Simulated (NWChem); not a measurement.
## Run report: CH4FSi, single-point calculation (part 1 of 2)

- system: CH4FSi, multiplicity 4
- method: PBE/6-311+G**, UKS (NWChem 7.3.0)

The run did not end well. The geometry is that of the parent species in another charge or spin state. The geometry comes from this level: PBE0-D4/def2-TZVP.

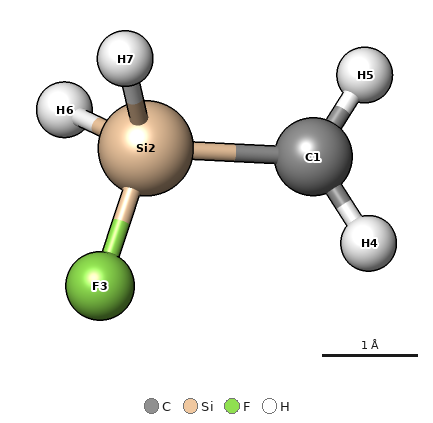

*The structure (ball-and-stick view, seen at a tilt; atoms are numbered from 1 in the order of the input).*

Bond lengths as drawn: C–H 1.09 Å, C–Si 1.83 Å, F–Si 1.60 Å and H–Si 1.49 Å.

### Input
```
start ch4fsi
memory total 2200 mb
charge 0

geometry noautosym nocenter noautoz
  C    -0.871900    0.281100   -0.615800
  Si    0.588600   -0.157300    0.392500
  F     0.652600   -1.749500    0.550500
  H    -1.536000   -0.466000   -1.038500
  H    -1.136000    1.310700   -0.837900
  H     0.509900    0.430600    1.755300
  H     1.854000    0.282500   -0.251700
end

basis spherical bse
  C library 6-311+G**
  Si library 6-311+G**
  F library 6-311+G**
  H library 6-311+G**
end

dft
  xc xpbe96 cpbe96
  mult 4
  grid fine
  convergence energy 1e-08
  maxiter 100
  mulliken
  noprint "final vectors analysis"
end

task dft energy
```

Command:
```bash
nwchem ch4fsi.nw > ch4fsi.out
```

### Output
```
Northwest Computational Chemistry Package (NWChem) 7.3.0
             --------------------------------------------------------

           Job information
           ---------------

    nwchem branch   = 7.3.0
    use scalapack   = T
    input           = ch4fsi.nw
    prefix          = ch4fsi.
    data base       = ./ch4fsi.db
    status          = startup
    nproc           =        1

           Memory information
           ------------------

    heap     =     72089594 doubles =      550.0 Mbytes
    stack    =     72089599 doubles =      550.0 Mbytes
    global   =    144179200 doubles =     1100.0 Mbytes (distinct from heap & stack)
    total    =    288358393 doubles =     2200.0 Mbytes
    verify   = yes
    hardfail = no

           Directory information
           ---------------------

  0 permanent = .
  0 scratch   = .

                                NWChem Input Module
                                -------------------

 Scaling coordinates for geometry "geometry" by  1.889725989
 (inverse scale =  0.529177249)

                             Geometry "geometry" -> ""
                             -------------------------

 Output coordinates in angstroms (scale by  1.889725989 to convert to a.u.)

  No.       Tag          Charge          X              Y              Z
 ---- ---------------- ---------- -------------- -------------- --------------
    1 C                    6.0000    -0.87190000     0.28110000    -0.61580000
    2 Si                  14.0000     0.58860000    -0.15730000     0.39250000
    3 F                    9.0000     0.65260000    -1.74950000     0.55050000
    4 H                    1.0000    -1.53600000    -0.46600000    -1.03850000
    5 H                    1.0000    -1.13600000     1.31070000    -0.83790000
    6 H                    1.0000     0.50990000     0.43060000     1.75530000
    7 H                    1.0000     1.85400000     0.28250000    -0.25170000

      Atomic Mass
      -----------

      C                 12.000000
      Si                27.976930
      F                 18.998400
      H                  1.007825

 Effective nuclear repulsion energy (a.u.)     107.8497556987

            Nuclear Dipole moment (a.u.)
            ----------------------------
        X                 Y               Z
 ---------------- ---------------- ----------------
    16.2030775439   -27.7852081279    12.0600422865

            XYZ format geometry
            -------------------
     7
 geometry
 C                    -0.87190000     0.28110000    -0.61580000
 Si                    0.58860000    -0.15730000     0.39250000
 F                     0.65260000    -1.74950000     0.55050000
 H                    -1.53600000    -0.46600000    -1.03850000
 H                    -1.13600000     1.31070000    -0.83790000
 H                     0.50990000     0.43060000     1.75530000
 H                     1.85400000     0.28250000    -0.25170000

 ==============================================================================
                                internuclear distances
 ------------------------------------------------------------------------------
       center one      |      center two      | atomic units |  angstroms
 ------------------------------------------------------------------------------
    2 Si               |   1 C                |     3.45459  |     1.82809
    3 F                |   2 Si               |     3.02602  |     1.60130
    4 H                |   1 C                |     2.05091  |     1.08529
    5 H                |   1 C                |     2.05203  |     1.08589
    6 H                |   2 Si               |     2.80867  |     1.48629
    7 H                |   2 Si               |     2.80906  |     1.48649
 ------------------------------------------------------------------------------
                         number of included internuclear distances:          6
 ==============================================================================

 ==============================================================================
                                 internuclear angles
 ------------------------------------------------------------------------------
        center 1       |       center 2       |       center 3       |  degrees
 ------------------------------------------------------------------------------
    2 Si               |   1 C                |   4 H                |   122.59
    2 Si               |   1 C                |   5 H                |   122.31
    4 H                |   1 C                |   5 H                |   115.10
    1 C                |   2 Si               |   3 F                |   108.95
    1 C                |   2 Si               |   6 H                |   111.63
    1 C                |   2 Si               |   7 H                |   111.72
    3 F                |   2 Si               |   6 H                |   107.75
    3 F                |   2 Si               |   7 H                |   107.63
    6 H                |   2 Si               |   7 H                |   108.99
 ------------------------------------------------------------------------------
                            number of included internuclear angles:          9
 ==============================================================================

                      Basis "ao basis" -> "" (spherical)
                      -----
  [basis functions not shown]

 Summary of "ao basis" -> "" (spherical)
 ------------------------------------------------------------------------------
       Tag                 Description            Shells   Functions and Types
 ---------------- ------------------------------  ------  ---------------------
 C                         6-311+G**                10       22   5s4p1d
 Si                        6-311+G**                14       30   7s6p1d
 F                         6-311+G**                10       22   5s4p1d
 H                         6-311+G**                 4        6   3s1p

  pbe96 is a nonlocal functional; adding pw91lda local functional.

                                 NWChem DFT Module
                                 -----------------

 Summary of "ao basis" -> "ao basis" (spherical)
 ------------------------------------------------------------------------------
       Tag                 Description            Shells   Functions and Types
 ---------------- ------------------------------  ------  ---------------------
 C                         6-311+G**                10       22   5s4p1d
 Si                        6-311+G**                14       30   7s6p1d
 F                         6-311+G**                10       22   5s4p1d
 H                         6-311+G**                 4        6   3s1p

  Caching 1-el integrals
  itol2e modified to match energy
  convergence criterion.
  tol_rho modified to match energy
  convergence criterion.

            General Information
            -------------------
          SCF calculation type: DFT
          Wavefunction type:  spin polarized.
          No. of atoms     :     7
          No. of electrons :    33
           Alpha electrons :    18
            Beta electrons :    15
          Charge           :     0
          Spin multiplicity:     4
          Use of symmetry is: off; symmetry adaption is: off
          Maximum number of iterations: 100
          AO basis - number of functions:    98
                     number of shells:    50
          Convergence on energy requested:  1.00D-08
          Convergence on density requested:  1.00D-05
          Convergence on gradient requested:  5.00D-04

              XC Information
              --------------
          PerdewBurkeErnzerhof Exchange Functional  1.000
            Perdew 1991 LDA Correlation Functional  1.000 local
           PerdewBurkeErnz. Correlation Functional  1.000 non-local

             Grid Information
             ----------------
          Grid used for XC integration:  fine
          Radial quadrature: Mura-Knowles
          Angular quadrature: Lebedev.
          Tag              B.-S. Rad. Rad. Pts. Rad. Cut. Ang. Pts.
          ---              ---------- --------- --------- ---------
          C                   0.70       70          12.0       590
          Si                  1.10      123          12.0       770
          F                   0.50       70          11.0       590
          H                   0.35       60          11.0       590
          Grid pruning is: on
          Number of quadrature shells:   503
          Spatial weights used:  Erf1

          Convergence Information
          -----------------------
          Convergence aids based upon iterative change in
          total energy or number of iterations.
          Levelshifting, if invoked, occurs when the
          HOMO/LUMO gap drops below (HL_TOL):  1.00D-02
          DIIS, if invoked, will attempt to extrapolate
          using up to (NFOCK): 10 stored Fock matrices.

                    Damping( 0%)  Levelshifting(0.5)       DIIS
                  --------------- ------------------- ---------------
          dE  on:    start            ASAP                start
          dE off:    2 iters        100 iters           100 iters

      Screening Tolerance Information
      -------------------------------
          Density screening/tol_rho:  1.00D-11
          AO Gaussian exp screening on grid/accAOfunc:  18
          CD Gaussian exp screening on grid/accCDfunc:  20
          XC Gaussian exp screening on grid/accXCfunc:  20
          Schwarz screening/accCoul:  1.00D-09

      Superposition of Atomic Density Guess
      -------------------------------------

 Sum of atomic energies:        -427.91298215

      Non-variational initial energy
      ------------------------------

 Total energy =    -428.772616
 1-e energy   =    -806.031452
 2-e energy   =     269.409080
 HOMO         =      -0.192805
 LUMO         =       0.026462

   Time after variat. SCF:      0.5

     ---------------------------------------------
      Total Density - Mulliken Population Analysis
     ---------------------------------------------
```

The NWChem run behind this (7 atoms in its input) was stopped at its time limit after 3.7 min of wall time on one thread of Intel Xeon Platinum 8259CL (Skylake/Cascade Lake). The host was shared, so the time is rough.
